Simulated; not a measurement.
Atomic calculation, with input and output: Fl¹¹⁺

The flerovium ion Fl¹¹⁺ in the configuration [Xe] 4f14 5d10 5f14 6s2 6p5 6d4 (6p1/2: 2, 6p3/2: 3, 6d3/2: 4). Computed at this level: Dirac Kohn-Sham, BLYP, spin-unpolarised, spherical densities, finite nucleus (the in-house radial solver).

**Input file**
```
Z 114
configuration [Hg] 5f14 6p2 6p3 6d4 6d0
relativity Dirac
functional b88,lyp
spin unpolarised
j_filling energy
nucleus finite rms 6.1036 fm
c 137.035999084
```

Energies in input and log are in hartree, lengths in bohr (the nuclear radius in fm).

Hardware: 1 CPU thread, shared host.

**Output**
```
1s1/2   1   2.0000       -7390.55070025
2s1/2   1   2.0000       -1519.97585538
2p1/2   1   2.0000       -1485.08833615
2p3/2   1   4.0000       -1043.50863793
3s1/2   1   2.0000        -413.53478889
3p1/2   1   2.0000        -395.61707208
3p3/2   1   4.0000        -288.53029048
3d3/2   1   4.0000        -259.63334530
3d5/2   1   6.0000        -241.77180711
4s1/2   1   2.0000        -123.61977041
4p1/2   1   2.0000        -114.65489684
4p3/2   1   4.0000         -83.96531889
4d3/2   1   4.0000         -69.85453395
4d5/2   1   6.0000         -64.99876576
4f5/2   1   6.0000         -46.50366779
4f7/2   1   8.0000         -45.06636314
5s1/2   1   2.0000         -37.21339050
5p1/2   1   2.0000         -33.13649968
5p3/2   1   4.0000         -24.21485410
5d3/2   1   4.0000         -18.22883176
5d5/2   1   6.0000         -16.97793630
5f5/2   1   6.0000          -9.85429740
5f7/2   1   8.0000          -9.57659071
6s1/2   1   2.0000         -11.94740379
6p1/2   1   2.0000         -10.39680613
6p3/2   1   3.0000          -8.27014395
6d3/2   1   4.0000          -6.26688785
6d5/2   1   0.0000          -6.01849355
Etot -49714.61895502335
Ekin 72489.38380874228
Encl -138424.37495356757
Eh 16945.36646059647
Exc -724.994270794522
err 1.4763145026504545e-08
it 14
```

**Orbitals**

| orbital | occupation | energy (eV) | ⟨r⟩ (bohr) | outer maximum (bohr) |
| --- | --- | --- | --- | --- |
| 1s | 2 | −201107.1 | 0.009487 | 0.00502 |
| 2s | 2 | −41360.7 | 0.03886 | 0.0334 |
| 2p1/2 | 2 | −40411.3 | 0.02992 | 0.0214 |
| 2p3/2 | 4 | −28395.3 | 0.04369 | 0.0338 |
| 3s | 2 | −11252.9 | 0.1034 | 0.0966 |
| 3p1/2 | 2 | −10765.3 | 0.09523 | 0.0875 |
| 3p3/2 | 4 | −7851.3 | 0.1198 | 0.111 |
| 3d3/2 | 4 | −7065.0 | 0.1019 | 0.0841 |
| 3d5/2 | 6 | −6578.9 | 0.1085 | 0.0899 |
| 4s | 2 | −3363.9 | 0.2219 | 0.214 |
| 4p1/2 | 2 | −3119.9 | 0.2169 | 0.208 |
| 4p3/2 | 4 | −2284.8 | 0.2615 | 0.252 |
| 4d3/2 | 4 | −1900.8 | 0.2526 | 0.238 |
| 4d5/2 | 6 | −1768.7 | 0.2643 | 0.249 |
| 4f5/2 | 6 | −1265.4 | 0.2433 | 0.203 |
| 4f7/2 | 8 | −1226.3 | 0.2487 | 0.207 |
| 5s | 2 | −1012.6 | 0.4375 | 0.426 |
| 5p1/2 | 2 | −901.690 | 0.4432 | 0.428 |
| 5p3/2 | 4 | −658.920 | 0.5294 | 0.510 |
| 5d3/2 | 4 | −496.032 | 0.5569 | 0.525 |
| 5d5/2 | 6 | −461.993 | 0.5818 | 0.547 |
| 6s | 2 | −325.105 | 0.8712 | 0.833 |
| 6p1/2 | 2 | −282.912 | 0.9162 | 0.868 |
| 5f5/2 | 6 | −268.149 | 0.6576 | 0.582 |
| 5f7/2 | 8 | −260.592 | 0.6719 | 0.594 |
| 6p3/2 | 3 | −225.042 | 1.097 | 1.04 |
| 6d3/2 | 4 | −170.531 | 1.254 | 1.17 |
| 6d5/2 | 0 | −163.772 | 1.305 | 1.22 |

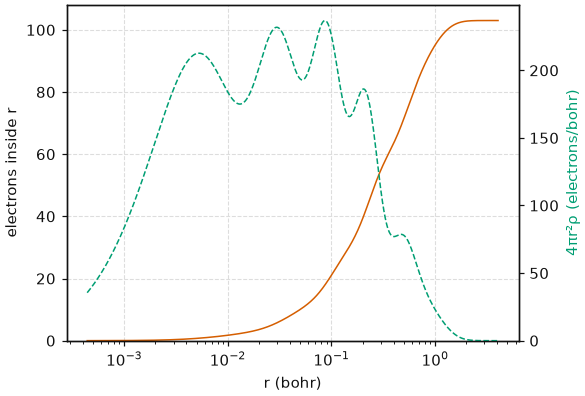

Fig. 1: The number of electrons inside radius r (solid) and the radial density 4πr²ρ (dashed). The count levels off at 103 electrons. Half of them lie within 0.273 bohr, 90 % within 0.910 bohr and 99 % within 1.60 bohr. The radial density has minima at 0.0131, 0.0523, 0.149 and 0.402 bohr, where the count stands at 2.3, 10.5, 30.3 and 63.7; these part the shells that the density resolves.

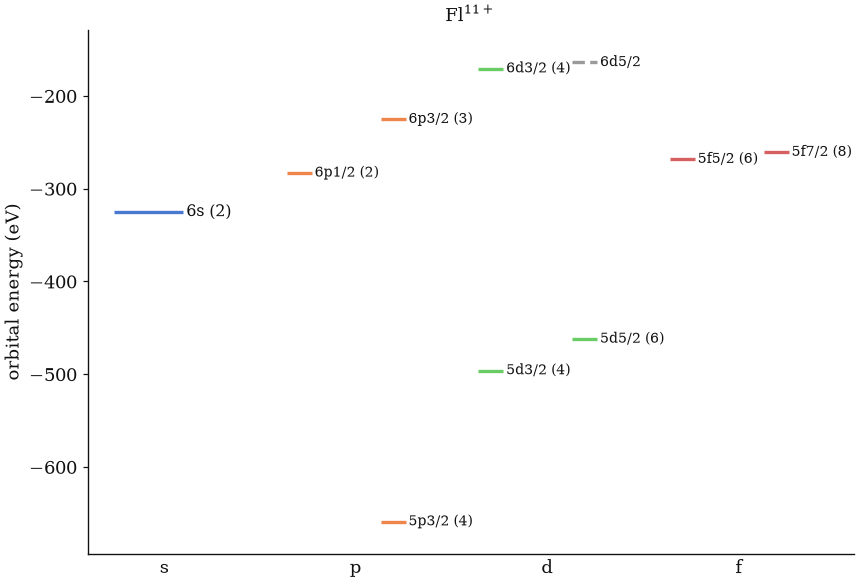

Fig. 2: The outer levels are drawn by angular momentum (occupations in brackets, the lower j at the left of each column, empty levels dashed). The highest occupied level is 6d3/2 at −170.5 eV. The highest 5 occupied levels, from the top down, are 6d3/2 (−170.5 eV), 6p3/2 (−225.0 eV), 5f7/2 (−260.6 eV), 5f5/2 (−268.1 eV), 6p1/2 (−282.9 eV). The lowest empty level drawn is 6d5/2 at −163.8 eV. Spin-orbit splittings: 6d 6.76 eV, 5f 7.56 eV, 6p 57.9 eV, 5d 34.0 eV.

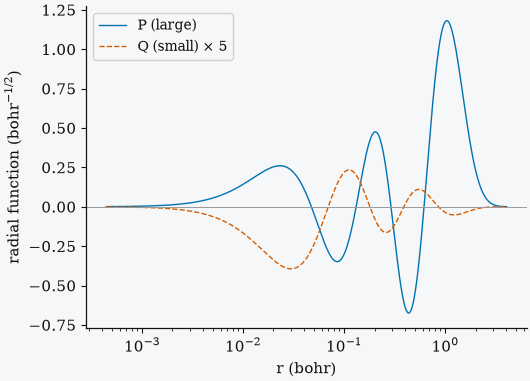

Fig. 3: The large and small radial components of one occupied spinor. It is 6p3/2. The spinor has κ = −2: the large component has l = 1 and 4 radial nodes (r = 0.0475, 0.132, 0.291 and 0.619 bohr), the small one has l = 2. The small component carries 0.059 % of the norm; ⟨r⟩ = 1.10 bohr and the eigenvalue is −225.0 eV. The nodes of P give n − l − 1 and its extent picks the shell; Q has as many nodes as P for κ < 0 and one more for κ > 0.

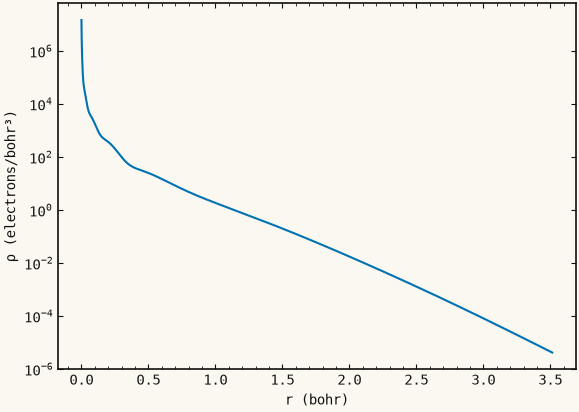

Fig. 4: The electron density ρ(r) on a logarithmic scale. The density falls from 1.5×10⁷ electrons/bohr³ at the inner end (r = 0.00044 bohr) to 0.001 at r = 2.55 bohr, a common measure of the size of an atom or ion. The steps in the slope mark the shells; the radial density has its minima at 0.013, 0.052, 0.15 and 0.40 bohr.

**Results in brief**

```tsv
quantity	value
outcome	converged
total energy	−49714.6190 hartree
kinetic energy	72489.3838 hartree
electron–nucleus energy	−138424.3750 hartree
Hartree energy	16945.3665 hartree
exchange–correlation energy	−724.994271 hartree
radius at density 0.001 e/bohr³	2.55 bohr
SCF iterations	14
```

Cost: the run behind this took 0.26 s of wall time on one thread (processor not recorded).
